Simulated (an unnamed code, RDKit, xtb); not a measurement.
# Isomers of C4H8OS2Si, a sample narrowed down

A sample of isomers of C4H8OS2Si is drawn. Aim: find which of them has the lowest free energy at 298.15 K, then its properties. The sample is small against all isomers, and the most stable one of this formula need not be in it.

The funnel: GFN2-xTB relaxations, single points with a density functional, relaxations at PBE0-D3(BJ)/def2-SVP, harmonic vibrations (at GFN2-xTB), and a last energy at a higher level. All values are calculated.

## 1. Possible bonding patterns

Isomers were taken from a list of plausible structures; this is a sample, not all of them. That gives 8 candidates.

```csv
label,SMILES,spin
c448,O=CC[SiH]1SCCS1,singlet
c456,C[C@]1(C=O)CS[SiH2]S1,singlet
c512,C#C[Si@H](O)SCSC,singlet
c543,C[Si@@H]1C[S@@](=O)C=CS1,singlet
c607,C=C[Si@H](S)OC(C)=S,singlet
c699,C[Si@@H]1SC[C@H](C=O)S1,singlet
c842,CC(=S)O/C=C/S[SiH3],singlet
c887,O=C1CSC[C@@H]1S[SiH3],singlet
```

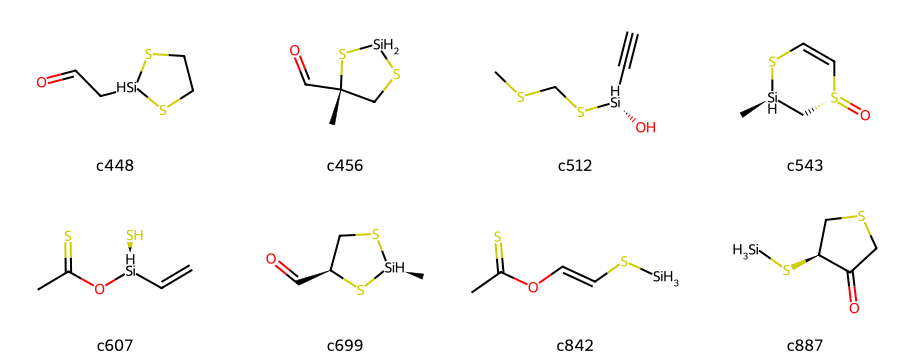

Structural formulas of the candidates.

Candidates are built by distance geometry, with a force field where one applies, in up to four conformers (letters a to d).

## 2. Cheap relaxation of all starts

All 26 starts are relaxed the same way. One of them, c842b (taken from a list of plausible isomers, embedded by distance geometry and MMFF94), in full:

Contents of start.xyz:

```xyz
16
c842b
C      3.735360     0.242033    -1.675944
C      2.275595     0.372062    -1.813359
C      0.247331    -1.006668    -1.448956
C     -0.540736    -0.434462    -0.580543
O      1.633135    -0.826916    -1.672028
S      1.487684     1.797718    -2.312741
S     -2.143414    -0.778321    -0.415362
Si    -2.996772     0.670708     0.844503
H      4.193701    -0.082910    -2.613496
H      4.195447     1.195334    -1.405452
H      3.956637    -0.466912    -0.871636
H     -0.071099    -1.818178    -2.149214
H     -0.082627     0.310118     0.133946
H     -2.834008     2.038932     0.186301
H     -2.231358     0.734235     2.121946
H     -4.444633     0.432152     1.115680
```

Started as:

```console
$ xtb start.xyz --gfn 2 --opt
```

Log (excerpt; [...] marks lines left out):

```text
* xtb version 6.7.1
[...]
          :  # basis functions                  58          :
[...]
          :  # electrons                        46          :
[...]
          :  Hamiltonian                  GFN2-xTB          :
[...]
          :  net charge                          0          :
          :  unpaired electrons                  0          :
[...]
   *** convergence criteria satisfied after 14 iterations ***
[...]
   *** GEOMETRY OPTIMIZATION CONVERGED AFTER 33 ITERATIONS ***
[...]
   *** convergence criteria satisfied after 3 iterations ***
[...]
         ::                     SUMMARY                     ::
         :::::::::::::::::::::::::::::::::::::::::::::::::::::
         :: total energy             -24.925330060077 Eh    ::
         :: gradient norm              0.000658886630 Eh/a0 ::
         :: HOMO-LUMO gap              1.976270410608 eV    ::
         ::.................................................::
         :: SCC energy               -25.178151589666 Eh    ::
         :: -> isotropic ES            0.036159302943 Eh    ::
         :: -> anisotropic ES         -0.000836514184 Eh    ::
         :: -> anisotropic XC          0.007700639013 Eh    ::
         :: -> dispersion             -0.013684100494 Eh    ::
         :: repulsion energy           0.252821529589 Eh    ::
         :: add. restraining           0.000000000000 Eh    ::
         :: total charge              -0.000000000000 e     ::
         :::::::::::::::::::::::::::::::::::::::::::::::::::::
[...]
        23        2.0000           -0.3609791              -9.8227 (HOMO)
        24                         -0.2883525              -7.8465 (LUMO)
[...]
     #   Z          covCN         q      C6AA      α(0)
     1   6          3.800    -0.123    22.859     6.807
     2   6          2.820     0.218    23.406     7.927
     3   6          2.847     0.080    26.204     8.390
     4   6          2.884    -0.013    28.344     8.728
     5   8          1.721    -0.189    17.161     5.593
     6  16          1.035    -0.350   154.340    21.011
     7  16          1.922    -0.303   154.174    20.898
     8  14          3.637     0.490    97.891    18.977
     9   1          0.925     0.074     2.043     2.235
    10   1          0.925     0.078     2.003     2.213
    11   1          0.925     0.076     2.021     2.223
    12   1          0.925     0.068     2.104     2.268
    13   1          0.926     0.074     2.047     2.237
    14   1          0.920    -0.057     4.278     3.235
[...]
molecular dipole:
                 x           y           z       tot (Debye)
 q only:       -0.356      -0.112       0.135
   full:       -0.025      -0.183      -0.005       0.470
molecular quadrupole (traceless):
[...]
          | TOTAL ENERGY              -24.925330060077 Eh   |
          | GRADIENT NORM               0.000658886630 Eh/α |
          | HOMO-LUMO GAP               1.976270410608 eV   |
           -------------------------------------------------
[...]
```

## 3. Distinct minima at GFN2-xTB

26 of the 26 relaxations converged; 2 ended on a minimum already found. 24 distinct structures remain, the lowest 22 here:

```csv
label,start,SMILES after,spin,energy (kcal/mol)
c456c,drawn,C[C@]1(C=O)CS[SiH2]S1,singlet,0.0
c456a,drawn,C[C@]1(C=O)CS[SiH2]S1,singlet,0.1
c456b,drawn,C[C@]1(C=O)CS[SiH2]S1,singlet,0.8
c448a,drawn,O=CC[SiH]1SCCS1,singlet,7.0
c448b,drawn,O=CC[SiH]1SCCS1,singlet,7.7
c448c,drawn,O=CC[SiH]1SCCS1,singlet,8.2
c887b,drawn,O=C1CSC[C@@H]1S[SiH3],singlet,8.4
c448d,drawn,O=CC[SiH]1SCCS1,singlet,8.8
c607c,drawn,C=C[Si@H](S)OC(C)=S,singlet,9.1
c607b,drawn,C=C[Si@H](S)OC(C)=S,singlet,9.3
c699c,drawn,C[Si@@H]1SC[C@H](C=O)S1,singlet,9.3
c699b,drawn,C[Si@@H]1SC[C@H](C=O)S1,singlet,9.4
c607a,drawn,C=C[Si@H](S)OC(C)=S,singlet,9.5
c607d,drawn,C=C[Si@H](S)OC(C)=S,singlet,9.6
c887a,drawn,O=C1CSC[C@@H]1S[SiH3],singlet,9.6
c699a,drawn,C[Si@@H]1SC[C@H](C=O)S1,singlet,9.9
c842b,drawn,CC(=S)O/C=C/S[SiH3],singlet,26.5
c842a,drawn,CC(=S)O/C=C/S[SiH3],singlet,29.7
c512c,drawn,C#C[Si@H](O)SCSC,singlet,32.7
c512d,drawn,C#C[Si@H](O)SCSC,singlet,33.3
c512b,drawn,C#C[Si@H](O)SCSC,singlet,35.8
c512a,drawn,C#C[Si@H](O)SCSC,singlet,35.8
```

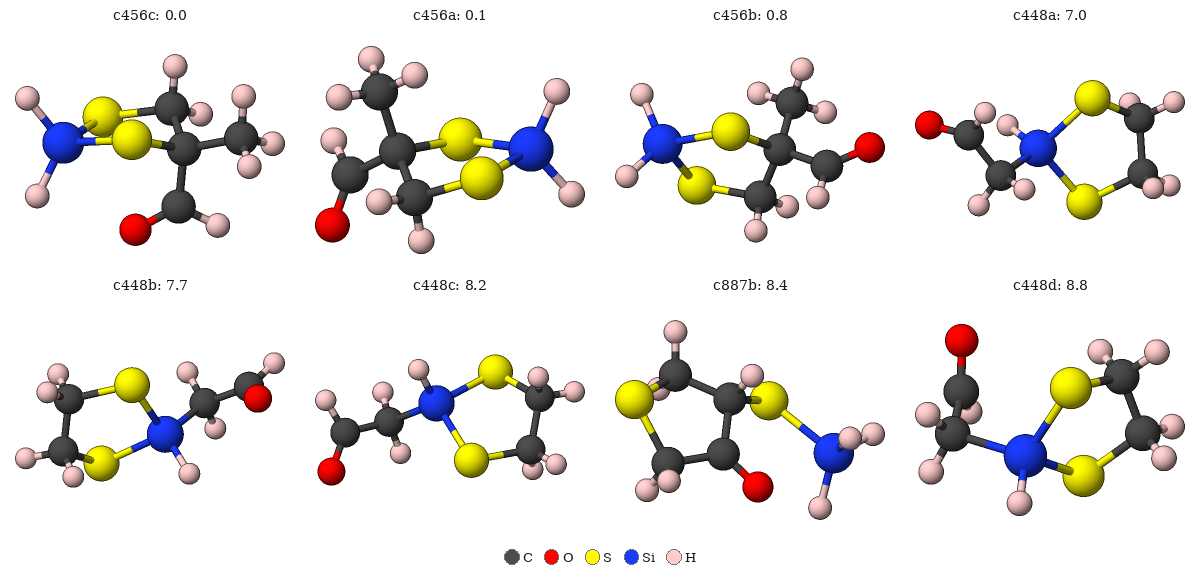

The 8 lowest minima that did not fall apart, with their GFN2-xTB energies in kcal/mol.

## 4. Second filter: single points

A choice of the minima (the low ones first, few conformers of a pattern, up to a cap) and the lowest that fell apart get a single point at r2SCAN-D4/def2-SVP on the tight-binding geometry, and one at HF/STO-3G for comparison. The lowest singlets are also tried as triplets at the same geometry (label ending in t). Within 30 kcal/mol but not screened, among others: c456b, c448c, c448d, c607a, c607d, c699a. The first, c456c:

Contents of input.yaml:

```yaml
crystal:
  periodic: [false, false, false]
  atoms:
    - {symbol: C, position_ang: [1.614618, -1.584056, -1.208580]}
    - {symbol: C, position_ang: [0.848000, -0.279881, -1.040647]}
    - {symbol: C, position_ang: [0.798593, 0.167886, 0.397032]}
    - {symbol: C, position_ang: [-0.594903, -0.434970, -1.531736]}
    - {symbol: O, position_ang: [0.615697, 1.301096, 0.738550]}
    - {symbol: S, position_ang: [-1.573769, 1.100409, -1.420615]}
    - {symbol: S, position_ang: [1.663613, 1.047498, -2.025039]}
    - {symbol: Si, position_ang: [0.060702, 2.453954, -1.776371]}
    - {symbol: H, position_ang: [1.629749, -1.873522, -2.256279]}
    - {symbol: H, position_ang: [2.641765, -1.455212, -0.875638]}
    - {symbol: H, position_ang: [1.148012, -2.378713, -0.629133]}
    - {symbol: H, position_ang: [0.901873, -0.649290, 1.132250]}
    - {symbol: H, position_ang: [-1.123267, -1.181294, -0.936542]}
    - {symbol: H, position_ang: [-0.586887, -0.751212, -2.575524]}
    - {symbol: H, position_ang: [0.232931, 3.400406, -0.699089]}
    - {symbol: H, position_ang: [-0.114958, 3.036892, -3.096719]}
basis:
  gaussian: {orbitals: def2-SVP}
hamiltonian: {xc: {name: r2SCAN}, dispersion: d4}
scf: {lower_state_search: "off"}
```

Started as:

```console
$ dft run input.yaml --threads 4 --pin off --max-ram 7830MiB --events-out events.jsonl --progress --plain --runs-dir runs
```

Log (excerpt; [...] marks lines left out):

```text
Warning: RAYON_NUM_THREADS=4 ignored (pool sized by the plan → 4); use --threads N
Functional definition: r2SCAN
  name "r2SCAN"
[...]
1845 factors; their error is unknown
[...]
mean field -35855.19998028 eV, -1317.6542957479 hartree, gradient 6.2e-6 eV, S^2 0.000000; 0 other end points of the search recorded, 0 dependent functions left out
reference -35855.19999113 eV, -1317.6542961464 hartree; 43, 43 occupied and 121, 121 virtual orbitals, 1845 factors
Total energy: -35855.35541286 eV, -1317.6600077898 hartree
Checks for a lower state left out: stability, starts, cluster_reference, orbital_swaps, neighbouring_geometries, increment
```

Run time: 2.4 s. Hardware: 4 threads of Arm Neoverse V2, shared host; peak memory 0.25 GiB.

Relative energies in kcal/mol, each column from its lowest structure that stays in one piece:

```csv
label,SMILES,spin,GFN2-xTB,HF/STO-3G,r2SCAN-D4/def2-SVP
c699b,C[Si@@H]1SC[C@H](C=O)S1,singlet,9.4,0.0,0.0
c699c,C[Si@@H]1SC[C@H](C=O)S1,singlet,9.3,2.9,0.2
c448a,O=CC[SiH]1SCCS1,singlet,7.0,1.3,1.2
c448b,O=CC[SiH]1SCCS1,singlet,7.7,2.3,1.8
c456a,C[C@]1(C=O)CS[SiH2]S1,singlet,0.1,10.3,8.8
c456c,C[C@]1(C=O)CS[SiH2]S1,singlet,0.0,12.6,11.0
c607c,C=C[Si@H](S)OC(C)=S,singlet,9.1,57.1,15.0
c607b,C=C[Si@H](S)OC(C)=S,singlet,9.3,55.3,15.8
c887b,O=C1CSC[C@@H]1S[SiH3],singlet,8.4,24.7,30.0
c887a,O=C1CSC[C@@H]1S[SiH3],singlet,9.6,27.4,31.0
c842b,CC(=S)O/C=C/S[SiH3],singlet,26.5,76.0,54.4
c842a,CC(=S)O/C=C/S[SiH3],singlet,29.7,76.0,57.2
c448at,O=CC[SiH]1SCCS1,triplet,–,–,80.4
c699bt,C[Si@@H]1SC[C@H](C=O)S1,triplet,–,–,80.4
```

Measured from c699b, GFN2-xTB misplaces c842b by 37 kcal/mol against r2SCAN-D4/def2-SVP, so minima dropped on its energies alone could hide the lowest isomer.

## 5. Refinement at PBE0-D3(BJ)/def2-SVP

4 candidates are relaxed at PBE0-D3(BJ)/def2-SVP (chosen among the lowest in one piece, one conformer a pattern). The first, c699b:

Contents of input.yaml:

```yaml
crystal:
  periodic: [false, false, false]
  atoms:
    - {symbol: C, position_ang: [2.386846, -1.507302, -1.960103]}
    - {symbol: C, position_ang: [-1.353336, 0.705351, -0.933745]}
    - {symbol: C, position_ang: [-0.166185, 1.322977, -0.201946]}
    - {symbol: C, position_ang: [0.696140, 2.063214, -1.193338]}
    - {symbol: O, position_ang: [1.701029, 1.638922, -1.679147]}
    - {symbol: S, position_ang: [-0.808337, -0.500841, -2.187745]}
    - {symbol: S, position_ang: [0.786668, 0.029996, 0.663701]}
    - {symbol: Si, position_ang: [0.775590, -1.357369, -0.991316]}
    - {symbol: H, position_ang: [3.138172, -2.011140, -1.360904]}
    - {symbol: H, position_ang: [2.774542, -0.532825, -2.246241]}
    - {symbol: H, position_ang: [2.228681, -2.089457, -2.862219]}
    - {symbol: H, position_ang: [0.271984, -2.601089, -0.419383]}
    - {symbol: H, position_ang: [-2.003998, 0.193229, -0.224846]}
    - {symbol: H, position_ang: [-1.924648, 1.468182, -1.463464]}
    - {symbol: H, position_ang: [-0.529077, 2.012020, 0.564933]}
    - {symbol: H, position_ang: [0.281330, 3.051904, -1.472087]}
basis:
  gaussian: {orbitals: def2-SVP}
hamiltonian: {xc: {name: PBE0}, dispersion: d3bj}
scf: {lower_state_search: off}
relax: {f_tol: 0.006}
```

Started as:

```console
$ dft run input.yaml --threads 4 --pin off --max-ram 7830MiB --events-out events.jsonl --progress --plain --runs-dir runs
```

Log (excerpt; [...] marks lines left out):

```text
Warning: RAYON_NUM_THREADS=4 ignored (pool sized by the plan → 4); use --threads N
[...]
Functional definition: PBE0
  name "PBE0"
[...]
1762 factors; integrals over basis functions are off by at most 3.3e-4 eV
[...]
mean field -35843.32038994 eV, -1317.2177288553 hartree, gradient 3.2e-6 eV, S^2 0.000000; 0 other end points of the search recorded, 0 dependent functions left out
[...]
reference -35843.32041999 eV, -1317.2177299593 hartree; 43, 43 occupied and 121, 121 virtual orbitals, 1762 factors
relax step   1: F+E_penalty+E_count = -35843.85450079 eV  Δ(F+E_penalty+E_count) = +0.000e0 eV  max|allowed force component| = 7.321e-1 eV/Å  Δτ_max = 0.0000 Å  (16 SCF iters, accepted)
[...]
relax step   4: F+E_penalty+E_count = -35843.96552289 eV  Δ(F+E_penalty+E_count) = -1.037e-2 eV  max|allowed force component| = 1.699e-1 eV/Å  Δτ_max = 0.0363 Å  (22 SCF iters, accepted)
[...]
Atom 7 at     0.753785    -1.404423    -0.976340 Å, force    -0.003992     0.004201     0.003613 eV/Å
Atom 8 at     3.126457    -1.970406    -1.364662 Å, force    -0.000690    -0.000865     0.000983 eV/Å
Atom 9 at     2.642817    -0.490610    -2.249386 Å, force     0.001184    -0.000763    -0.001101 eV/Å
Atom 10 at     2.181233    -2.111856    -2.872567 Å, force     0.000220    -0.000791    -0.000884 eV/Å
Atom 11 at     0.393541    -2.744741    -0.426948 Å, force     0.000973    -0.000074    -0.000616 eV/Å
Atom 12 at    -2.046975     0.278052    -0.215044 Å, force    -0.000370    -0.000523    -0.000016 eV/Å
Atom 13 at    -1.876597     1.500127    -1.503871 Å, force     0.000368    -0.000123    -0.001159 eV/Å
Atom 14 at    -0.486836     1.999190     0.556675 Å, force     0.000807     0.000605     0.000504 eV/Å
Atom 15 at     0.176415     2.941185    -1.653705 Å, force    -0.001666     0.000484    -0.003165 eV/Å
Dipole moment:    -0.346991     0.181925     0.066168 e Å
Checks for a lower state left out: stability, starts, cluster_reference, orbital_swaps, neighbouring_geometries, increment
```

It took 41 s on 4 threads of Arm Neoverse V2, shared host; peak memory 0.49 GiB.

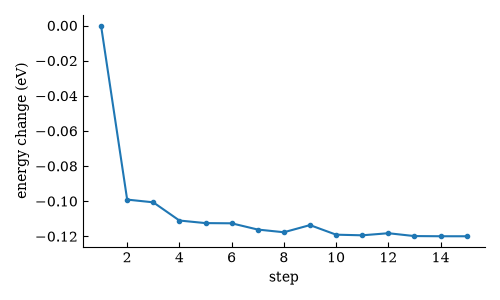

Energy along the run, all evaluated steps.

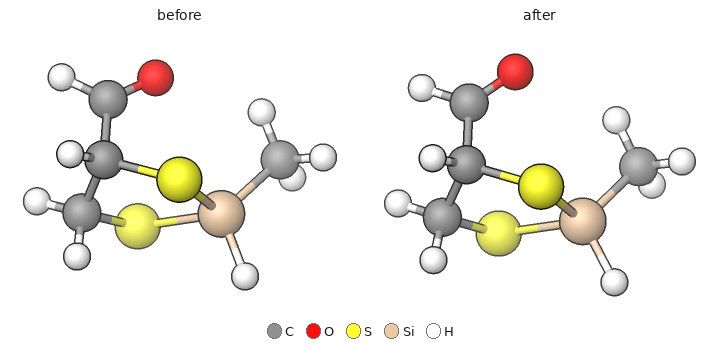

Before and after, at one scale.

After the run. Bond lengths: C2–C3 1.525 Å, C3–C4 1.519 Å, C4–O5 1.196 Å, C2–S6 1.829 Å, C3–S7 1.822 Å, C1–Si8 1.863 Å, S6–Si8 2.165 Å, S7–Si8 2.159 Å, C1–H9 1.101 Å, C1–H10 1.099 Å, C1–H11 1.101 Å, Si8–H12 1.493 Å, C2–H13 1.099 Å, C2–H14 1.103 Å, C3–H15 1.106 Å, C4–H16 1.123 Å. Some angles: C2–C3–C4 110.2°, C2–C3–S7 111.0°, C4–C3–S7 113.7°, C3–C2–S6 110.7°, C3–C4–O5 126.1°, C2–S6–Si8 96.3°, C3–S7–Si8 94.7°, C1–Si8–S6 110.4°, C1–Si8–S7 115.6°, S6–Si8–S7 99.8°.

## 6. Ranking at PBE0-D3(BJ)/def2-SVP

```csv
label,spin,r2SCAN-D4/def2-SVP (kcal/mol),"PBE0-D3(BJ)/def2-SVP, relaxed (kcal/mol)",time
c699b,singlet,0.0,0.0,41 s
c448a,singlet,1.2,1.3,39 s
c456a,singlet,8.8,9.1,31 s
c607c,singlet,15.0,15.6,70 s
```

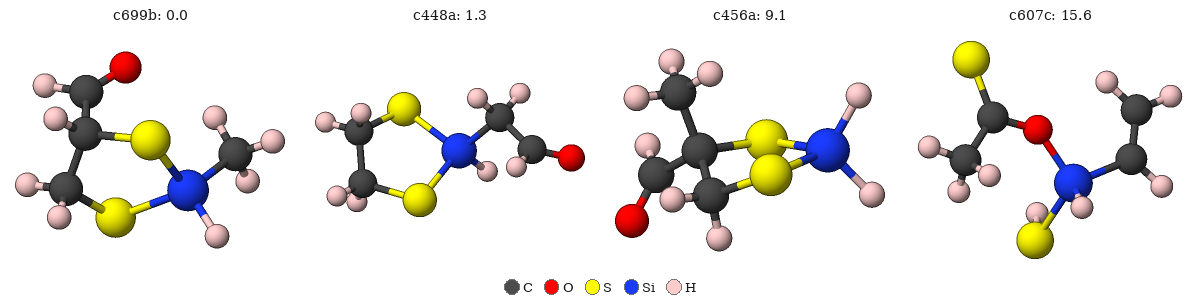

The relaxed structures, with energies at PBE0-D3(BJ)/def2-SVP in kcal/mol.

## 7. Harmonic analysis of the finalists

The lowest few in one piece go on as finalists (c607c drops out). In this search the thermal terms come from GFN2-xTB at its own nearest minimum. The first, c699b:

Contents of start.xyz:

```xyz
16
c699b
C      2.329415    -1.505124    -1.965254
C     -1.345866     0.715699    -0.939433
C     -0.133479     1.291182    -0.215784
C      0.727660     2.082740    -1.185238
O      1.869246     1.855599    -1.461523
S     -0.831781    -0.537694    -2.168920
S      0.776366    -0.013148     0.674148
Si     0.753785    -1.404423    -0.976340
H      3.126457    -1.970406    -1.364662
H      2.642817    -0.490610    -2.249386
H      2.181233    -2.111856    -2.872567
H      0.393541    -2.744741    -0.426948
H     -2.046975     0.278052    -0.215044
H     -1.876597     1.500127    -1.503871
H     -0.486836     1.999190     0.556675
H      0.176415     2.941185    -1.653705
```

Started as:

```console
$ xtb start.xyz --gfn 2 --ohess tight
```

Log (excerpt; [...] marks lines left out):

```text
* xtb version 6.7.1
[...]
          :  # basis functions                  58          :
[...]
          :  # electrons                        46          :
[...]
          :  Hamiltonian                  GFN2-xTB          :
[...]
          :  net charge                          0          :
          :  unpaired electrons                  0          :
[...]
   *** convergence criteria satisfied after 15 iterations ***
[...]
   *** GEOMETRY OPTIMIZATION CONVERGED AFTER 20 ITERATIONS ***
[...]
   *** convergence criteria satisfied after 3 iterations ***
[...]
         ::                     SUMMARY                     ::
         :::::::::::::::::::::::::::::::::::::::::::::::::::::
         :: total energy             -24.952623133831 Eh    ::
         :: gradient norm              0.000218955968 Eh/a0 ::
         :: HOMO-LUMO gap              2.397912765917 eV    ::
         ::.................................................::
         :: SCC energy               -25.191498673418 Eh    ::
         :: -> isotropic ES            0.046776200142 Eh    ::
         :: -> anisotropic ES          0.001824528178 Eh    ::
         :: -> anisotropic XC          0.006755687939 Eh    ::
         :: -> dispersion             -0.016424581282 Eh    ::
         :: repulsion energy           0.238875539587 Eh    ::
         :: add. restraining           0.000000000000 Eh    ::
         :: total charge               0.000000000000 e     ::
         :::::::::::::::::::::::::::::::::::::::::::::::::::::
[...]
        23        2.0000           -0.3780972             -10.2885 (HOMO)
        24                         -0.2899757              -7.8906 (LUMO)
[...]
molecular dipole:
                 x           y           z       tot (Debye)
 q only:       -0.201      -0.221       0.164
   full:       -0.342       0.252       0.172       1.164
molecular quadrupole (traceless):
[...]
          | TOTAL ENERGY              -24.952623133832 Eh   |
          | TOTAL ENTHALPY            -24.829506882649 Eh   |
          | TOTAL FREE ENERGY         -24.877240319958 Eh   |
          | GRADIENT NORM               0.000219122199 Eh/α |
[...]
```

Hardware: 4 threads of Arm Neoverse V2, shared host.

## 8. Thermal terms of the finalists

As xtb prints them, at 298.15 K, with its own treatment of low modes:

```csv
label,SMILES,spin,lowest mode (cm⁻¹),zero-point (kcal/mol),G − E (kcal/mol)
c699b,C[Si@@H]1SC[C@H](C=O)S1,singlet,59,70.1,47.3
c448a,O=CC[SiH]1SCCS1,singlet,35,70.8,47.8
c456a,C[C@]1(C=O)CS[SiH2]S1,singlet,43,69.3,47.0
```

[end of part 1 of 2]
